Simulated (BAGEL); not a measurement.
# Si2NH5F (SMILES N[Si](F)[SiH3]) at UHF/STO-3G (density fitting with qzvpp-jkfit)

What is the energy change on altering one bond length of Si2NH5F at UHF/STO-3G (density fitting with qzvpp-jkfit)? 

The results are computed with BAGEL 1.2.2.

5 further runs of the same task are left out: 2 that didn't finish, 3 set aside as unsound or not needed.

### 1 Starting point

Si2NH5F has 9 atoms, charge 0, and is taken as a doublet. As SMILES, `N[Si](F)[SiH3]`. The coordinates come from a PBE0-D4/def2-TZVP relaxation. This is one conformer, not always the lowest.

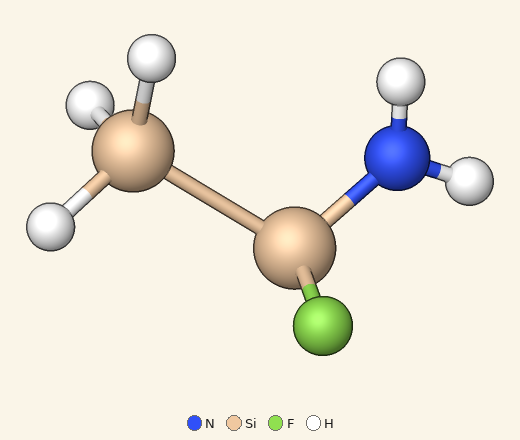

The structure, seen from a chosen angle (nitrogen blue, silicon light orange, fluorine green, hydrogen white).

### 2 The energy at UHF/STO-3G (density fitting with qzvpp-jkfit)

job.json reads:

```json
{ "bagel": [

{
  "title": "molecule",
  "basis": "sto-3g",
  "df_basis": "qzvpp-jkfit",
  "angstrom": true,
  "geometry": [
    { "atom": "N", "xyz": [   -0.977000,    1.372900,   -0.683600 ] },
    { "atom": "Si", "xyz": [   -0.847900,   -0.322400,   -0.578100 ] },
    { "atom": "F", "xyz": [   -0.495500,   -1.010700,   -1.997200 ] },
    { "atom": "Si", "xyz": [    0.823900,   -0.883000,    0.969100 ] },
    { "atom": "H", "xyz": [   -1.742300,    1.833700,   -1.147400 ] },
    { "atom": "H", "xyz": [   -0.198200,    1.993200,   -0.528800 ] },
    { "atom": "H", "xyz": [    1.132000,   -2.331800,    0.856500 ] },
    { "atom": "H", "xyz": [    2.078500,   -0.103500,    0.756900 ] },
    { "atom": "H", "xyz": [    0.315000,   -0.594800,    2.335600 ] }
  ]
},
{ "title": "uhf", "nopen": 1 },
{ "title": "print", "file": "orbitals.molden", "orbitals": true }

]}
```

Run with:

```console
$ BAGEL_NUM_THREADS=1 BAGEL job.json > job.out
```

Log:

```text
* using 1 threads per process

  ===============================================================
  ===============================================================

  *** Geometry ***

  { "atom" : "N", "xyz" : [     -1.846262,      2.594405,     -1.291817 ] },
  { "atom" : "Si", "xyz" : [     -1.602299,     -0.609248,     -1.092451 ] },
  { "atom" : "F", "xyz" : [     -0.936359,     -1.909946,     -3.774161 ] },
  { "atom" : "Si", "xyz" : [      1.556945,     -1.668628,      1.831334 ] },
  { "atom" : "H", "xyz" : [     -3.292470,      3.465191,     -2.168272 ] },
  { "atom" : "H", "xyz" : [     -0.374544,      3.766602,     -0.999287 ] },
  { "atom" : "H", "xyz" : [      2.139170,     -4.406463,      1.618550 ] },
  { "atom" : "H", "xyz" : [      3.927796,     -0.195587,      1.430334 ] },
  { "atom" : "H", "xyz" : [      0.595264,     -1.124009,      4.413644 ] },

  Number of auxiliary basis functions:      500

  Since a DF basis is specified, we compute 2- and 3-index integrals:
    o Being stored without compression. Storage requirement is 0.004 GB

  Number of basis functions:       33
  Number of electrons      :       49

    * METHOD: MOLECULE                             0.19

  *** Open-shell HF ***

  === Nuclear Repulsion ===
   214.4778045445

      * DIIS with orbital gradients will be used.

  === UHF iteration (sto-3g) ===
      0       -725.79259222          0.02438773           0.05
      1       -725.87232753          0.00569319           0.05
      2       -725.87898696          0.00193566           0.05
      3       -725.88022901          0.00092395           0.05
      4       -725.88076490          0.00022555           0.05
      5       -725.88083025          0.00007300           0.05
      6       -725.88084276          0.00002435           0.05
      7       -725.88084568          0.00001250           0.05
      8       -725.88084688          0.00000330           0.05
      9       -725.88084695          0.00000071           0.05
     10       -725.88084696          0.00000040           0.05
     11       -725.88084696          0.00000015           0.05
     12       -725.88084696          0.00000006           0.05
     13       -725.88084696          0.00000002           0.05
     14       -725.88084696          0.00000001           0.05
    * SCF iteration converged.

    * S^2 (UHF) is 0.7531

    * Permanent dipole moment:
           (    0.300039,    -0.223598,    -0.153210) a.u.

    * METHOD: UHF                                  0.83

    * METHOD: PRINT                                0.00

  ===============================================================
```

Wall time 1.1 s (1 thread of Arm Neoverse V1, shared host); peak memory 0.083 GiB.

### 3 The distorted shape

hf.json reads:

```json
{ "bagel": [

{
  "title": "molecule",
  "basis": "sto-3g",
  "df_basis": "qzvpp-jkfit",
  "angstrom": "true",
  "geometry": [
    { "atom": "N", "xyz": [      -2.983180,       2.045627,      -2.540259 ] },
    { "atom": "Si", "xyz": [      -2.854080,       0.350327,      -2.434759 ] },
    { "atom": "F", "xyz": [      -2.501680,      -0.337973,      -3.853859 ] },
    { "atom": "Si", "xyz": [       0.823900,      -0.883000,       0.969100 ] },
    { "atom": "H", "xyz": [      -3.748480,       2.506427,      -3.004059 ] },
    { "atom": "H", "xyz": [      -2.204380,       2.665927,      -2.385459 ] },
    { "atom": "H", "xyz": [       1.132000,      -2.331800,       0.856500 ] },
    { "atom": "H", "xyz": [       2.078500,      -0.103500,       0.756900 ] },
    { "atom": "H", "xyz": [       0.315000,      -0.594800,       2.335600 ] }
  ]
},

{
  "title": "uhf",
  "charge": 0,
  "nopen": 1
},

{
  "title": "print",
  "file": "orbitals.molden",
  "orbitals": "true"
}

]}
```

Run with:

```console
$ BAGEL_NUM_THREADS=1 BAGEL hf.json > hf.out
```

Log:

```text
* using 1 threads per process

  ===============================================================
  ===============================================================

  *** Geometry ***

  { "atom" : "N", "xyz" : [     -5.637393,      3.865675,     -4.800394 ] },
  { "atom" : "Si", "xyz" : [     -5.393430,      0.662022,     -4.601028 ] },
  { "atom" : "F", "xyz" : [     -4.727490,     -0.638676,     -7.282738 ] },
  { "atom" : "Si", "xyz" : [      1.556945,     -1.668628,      1.831334 ] },
  { "atom" : "H", "xyz" : [     -7.083601,      4.736461,     -5.676849 ] },
  { "atom" : "H", "xyz" : [     -4.165674,      5.037872,     -4.507864 ] },
  { "atom" : "H", "xyz" : [      2.139170,     -4.406463,      1.618550 ] },
  { "atom" : "H", "xyz" : [      3.927796,     -0.195587,      1.430334 ] },
  { "atom" : "H", "xyz" : [      0.595264,     -1.124009,      4.413644 ] },

  Number of auxiliary basis functions:      500

  Since a DF basis is specified, we compute 2- and 3-index integrals:
    o Being stored without compression. Storage requirement is 0.004 GB

  Number of basis functions:       33
  Number of electrons      :       49

    * METHOD: MOLECULE                             0.18

  *** Open-shell HF ***

  === Nuclear Repulsion ===
   166.7390320565

      * DIIS with orbital gradients will be used.

  === UHF iteration (sto-3g) ===
      0       -725.69886975          0.02506141           0.05
      1       -725.77194747          0.00664281           0.05
      2       -725.77676309          0.00173107           0.05
      3       -725.77733922          0.00065669           0.05
      4       -725.77754922          0.00016113           0.05
      5       -725.77758399          0.00006394           0.05
      6       -725.77760168          0.00001926           0.05
      7       -725.77760474          0.00001292           0.05
      8       -725.77760669          0.00000393           0.05
      9       -725.77760678          0.00000059           0.05
     10       -725.77760678          0.00000026           0.05
     11       -725.77760678          0.00000011           0.05
     12       -725.77760678          0.00000004           0.05
     13       -725.77760678          0.00000001           0.05
     14       -725.77760678          0.00000000           0.05
    * SCF iteration converged.

    * S^2 (UHF) is 0.7517

    * Permanent dipole moment:
           (    0.250492,    -0.430659,     0.285507) a.u.

    * METHOD: UHF                                  0.84

    * METHOD: PRINT                                0.00

  ===============================================================
```

Wall time 1.1 s (1 thread of Arm Neoverse V1, shared host); peak memory 0.083 GiB.

### 4 Summary of results

Level: UHF/STO-3G (density fitting with qzvpp-jkfit).

| quantity | value |
| --- | --- |
| first shape: total energy | -725.88085 Eh |
| first shape: dipole moment | 1.03 D |
| first shape: ⟨S²⟩ | 0.753 |
| distorted shape: total energy | -725.77761 Eh |
| distorted shape: dipole moment | 1.46 D |
| distorted shape: ⟨S²⟩ | 0.752 |
| energy change with the Si2–Si4 bond stretched from 2.346 to 5.161 Å | 2.809 eV |

With the Si2–Si4 bond stretched from 2.346 to 5.161 Å the energy rises by 2.81 eV (65 kcal/mol). The first shape isn't relaxed at this level, so the change isn't measured from a minimum. The minimal basis adds a large error of its own.
